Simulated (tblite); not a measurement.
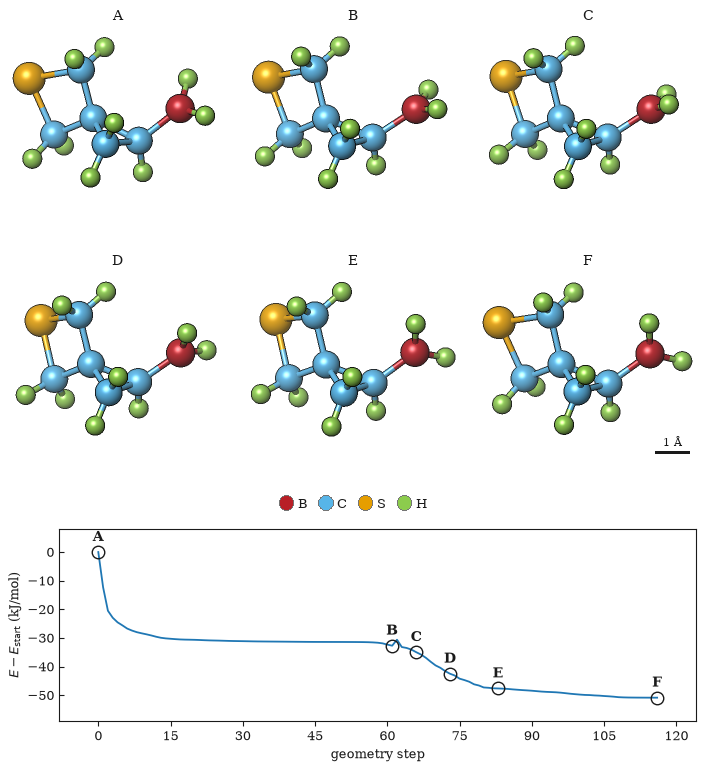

Frames of a relaxation of C₅H₉BS, marked on the history of the run. The picture is a ball-and-stick view, seen at a tilt.

Computed with GFN2-xTB geometry optimisation, gas phase in tblite 0.8.0. 

Question: What happens along the run?

Answer: The largest move after the best rigid fit is that of an H atom, 1.38 Å. Largest moves by element: H 1.38 Å, C 0.15 Å, B 0.11 Å, S 0.07 Å. Among the contacts that change: B–C 1.584 → 1.537 Å, C–H 1.121 → 1.080 Å, C–C 1.509 → 1.476 Å, B–H 1.189 → 1.169 Å. Among the angles between lasting bonds that change: H–C–H 121.1° → 114.2°, C–C–C 117.8° → 123.9°, C–C–C 118.8° → 124.4°. Among other motions, torsion angles change about B–C by about 90°. The energy falls by 50.9 kJ/mol in 116 geometry steps. From step 0 to 61: an H atom moves most (0.47 Å), energy −32.7 kJ/mol. From step 61 to 66: an H atom moves most (0.18 Å), energy −2.27 kJ/mol. From step 66 to 73: an H atom moves most (0.59 Å), energy −7.52 kJ/mol. From step 73 to 83: an H atom moves most (0.39 Å), energy −5.15 kJ/mol. From step 83 to 116: the S atom moves most (0.54 Å), energy −3.22 kJ/mol.

The GFN2-xTB geometry optimisation behind this (16 atoms in its input) needed 1.1 s on one thread of Arm Neoverse N1, with a peak memory of 0.18 GiB. The host was shared with other jobs.
